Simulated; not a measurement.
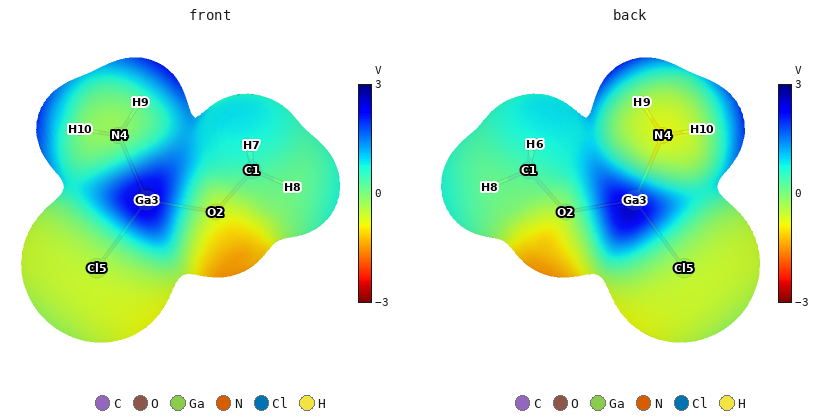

The picture shows: CH5ClGaNO (SMILES C[O][Ga]([NH2])[Cl]). The molecular electrostatic potential painted on the density surface at 0.002 e/bohr³, seen from the front and from behind; the colour scale runs from red (negative) to blue (positive).

Geometry: PBE0-D4/def2-TZVP.

Computed with RKS PBE0-D4/def2-TZVPP.

| atom | x (Å) | y (Å) | z (Å) |
| --- | --- | --- | --- |
| C | -0.1689 | -0.7137 | -1.5687 |
| O | -0.3151 | -1.2820 | -0.2899 |
| Ga | -0.0818 | -0.3181 | 1.1796 |
| N | 0.2864 | 1.4465 | 1.1513 |
| Cl | -0.3632 | -1.3327 | 3.0253 |
| H | -0.7558 | 0.2055 | -1.6947 |
| H | 0.8789 | -0.4843 | -1.8014 |
| H | -0.5234 | -1.4373 | -2.3078 |
| H | 0.5946 | 1.9202 | 0.3197 |
| H | 0.5314 | 1.9446 | 1.9898 |

Where is the surface potential most negative and most positive?

Answer. The most negative region (about −1.5 V) lies over O2, the most positive (about +2.5 V) over Ga3. O2 is a likely acceptor of a hydrogen bond.

The PBE0-D4/def2-TZVPP single point behind this (10 atoms in its input) took 3.6 s (wall time) on 4 threads of Arm Neoverse V2. Command: `dft run in.yaml --threads 4 --pin off --events-out ev --progress --plain --max-ram 10444MiB`. The host was shared, so the time is rough. The program was a development build.
